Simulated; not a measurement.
# C3HN (cyanoacetylene): BCCD(T)/cc-pVDZ (accuracy low)

What is the vertical ionisation energy of C3HN (cyanoacetylene) at BCCD(T)/cc-pVDZ (accuracy low)? 

The results are computed with an electronic-structure code.

### 1 The molecule

The species is C3HN (5 atoms), typed as a singlet with charge 0. As SMILES, `C#CC#N`. The coordinates come from a PBE0-D4/def2-TZVP relaxation.

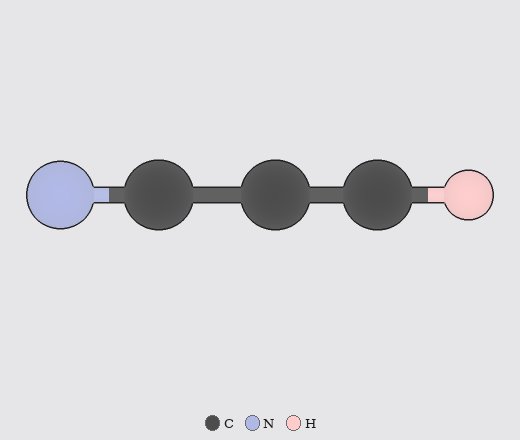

Viewed from a chosen angle; carbon dark grey, nitrogen light blue, hydrogen pink.

### 2 The energy at BCCD(T)/cc-pVDZ (accuracy low)

The input, input.yaml:

```yaml
basis:
  gaussian:
    orbitals: cc-pVDZ
crystal:
  periodic: [false, false, false]
  atoms:
    - {symbol: C, position_ang: [-0.137800, 1.253000, 0.148800]}
    - {symbol: C, position_ang: [-0.000300, 0.068900, 0.002100]}
    - {symbol: C, position_ang: [0.157500, -1.280600, -0.165000]}
    - {symbol: N, position_ang: [0.291100, -2.418400, -0.305600]}
    - {symbol: H, position_ang: [-0.260600, 2.303500, 0.278300]}
hamiltonian:
  pseudopotentials:
    relativity: none
correlation:
  method: bccd_t
  electrons: outside_noble_gas
accuracy: low
output:
  orbitals: {seedname: orbitals}
```

Launch:

```bash
$ dft run input.yaml --threads 1 --pin off --max-ram 2610MiB --events-out events.jsonl --progress --plain --runs-dir runs
```

Log, cut to the lines that bear on the results:

```text
Warning: RAYON_NUM_THREADS=1 ignored (pool sized by the plan → 1); use --threads N
Functional definition: HF
  name "HF"
[...]
581 factors; integrals over basis functions are off by at most 1.2e-3 eV
[...]
mean field -4586.78114630 eV, -168.5610980948 hartree, gradient 1.4e-6 eV, S^2 0.000000; 0 other end points of the search recorded, 0 dependent functions left out; unrestricted orbitals would lower it
4 core orbitals not correlated: weight in the atoms' cores, before any rotation towards them, 1.000 or more for the frozen orbitals, at most 0.000 for the correlated occupied ones
reference -4586.78114630 eV, -168.5610980948 hartree; 9, 9 occupied and 48, 48 virtual orbitals, 581 factors
second order -14.26484939 eV of doubles, -0.00000000 eV of singles
cycle   1  -13.91343259 eV  change    3.5e-1 eV  update   1.1e-1
[...]
cycle  12  -14.51889427 eV  change   -4.7e-6 eV  update   2.7e-6
perturbative correction -0.73551818 eV, -0.0270297946 hartree
Total energy: -4602.03555875 eV, -169.1216874124 hartree
```

It took 2 s on 1 thread of Intel Xeon 6975P-C (Granite Rapids), shared host; peak memory 0.18 GiB.

### 3 The doublet cation, same level

Changes to input.yaml since step 2:

```diff
@@ -1,4 +1 @@
-basis:
-  gaussian:
-    orbitals: cc-pVDZ
 crystal:
@@ -11,2 +8,9 @@
     - {symbol: H, position_ang: [-0.260600, 2.303500, 0.278300]}
+basis:
+  gaussian:
+    orbitals: cc-pVDZ
+total_charge: 1
+magnetization:
+  spin_polarized: false
+  initial_magnetization: 1
 hamiltonian:
```

Launch:

```bash
$ dft run input.yaml --threads 1 --pin off --max-ram 2610MiB --events-out events.jsonl --progress --plain --runs-dir runs
```

Log, cut to the lines that bear on the results:

```text
Warning: RAYON_NUM_THREADS=1 ignored (pool sized by the plan → 1); use --threads N
[... 2 set-up lines as earlier in the session ...]
[...]
581 factors; integrals over basis functions are off by at most 1.2e-3 eV
[...]
mean field -4576.14542643 eV, -168.1702425984 hartree, gradient 1.8e-10 eV, S^2 0.750000; 9 other end points of the search recorded, 0 dependent functions left out
[...]
determinant -4576.14542643 eV, -168.1702425984 hartree, with singles and doubles -4589.86864526 eV, -168.6745615885 hartree
determinant -4572.82951849 eV, -168.0483852293 hartree, with singles and doubles -4587.06490738 eV, -168.5715261220 hartree
4 core orbitals not correlated: weight in the atoms' cores, before any rotation towards them, 1.000 or more for the frozen orbitals, at most 0.000 for the correlated occupied ones
reference -4576.14542643 eV, -168.1702425984 hartree; 9, 8 occupied and 48, 49 virtual orbitals, 581 factors
second order -13.03790539 eV of doubles, -0.06524615 eV of singles
cycle   1  -13.67614384 eV  change    4.7e-2 eV  update   2.6e-2
[...]
cycle  12  -13.70123963 eV  change    1.8e-6 eV  update   1.8e-5
perturbative correction -0.71679526 eV, -0.0263417400 hartree
Total energy: -4590.56346132 eV, -168.7000956077 hartree
```

It took 13 s on 1 thread of Intel Xeon 6975P-C (Granite Rapids), shared host; peak memory 0.3 GiB.

### 4 Results

Level: BCCD(T)/cc-pVDZ (accuracy low), 4 core orbitals frozen.

| quantity | value |
| --- | --- |
| singlet C3HN: total energy | -169.12169 Eh |
| singlet C3HN: HOMO energy (Hartree–Fock orbitals) | -11.58 eV |
| singlet C3HN: LUMO energy (Hartree–Fock orbitals) | 2.58 eV |
| singlet C3HN: HOMO–LUMO gap (Hartree–Fock orbitals) | 14.15 eV |
| singlet C3HN: correlation energy (4 core orbitals frozen) | -560.6 mEh |
| singlet C3HN: (T) correction | -27.03 mEh |
| singlet C3HN: T1 diagnostic | 0.013 |
| doublet cation: total energy | -168.70010 Eh |
| doublet cation: correlation energy (4 core orbitals frozen) | -529.9 mEh |
| doublet cation: (T) correction | -26.34 mEh |
| doublet cation: ⟨S²⟩ | 0.750 |
| doublet cation: T1 diagnostic | 0.047 |
| vertical ionisation energy (to the doublet cation) | 11.472 eV |

**Reading.** Removing an electron at fixed nuclei costs 11.47 eV (1107 kJ/mol). The restricted solution (singlet C3HN) is unstable to spin breaking: an unrestricted one lies lower. The triples (singlet C3HN) make up 4.8 % of the correlation energy. The accuracy setting (singlet C3HN) is loose, so the last digits carry no meaning. The T1 diagnostic (doublet cation) of 0.047 is above the customary mark of 0.045, so a single reference may not serve. The triples (doublet cation) make up 5.0 % of the correlation energy.
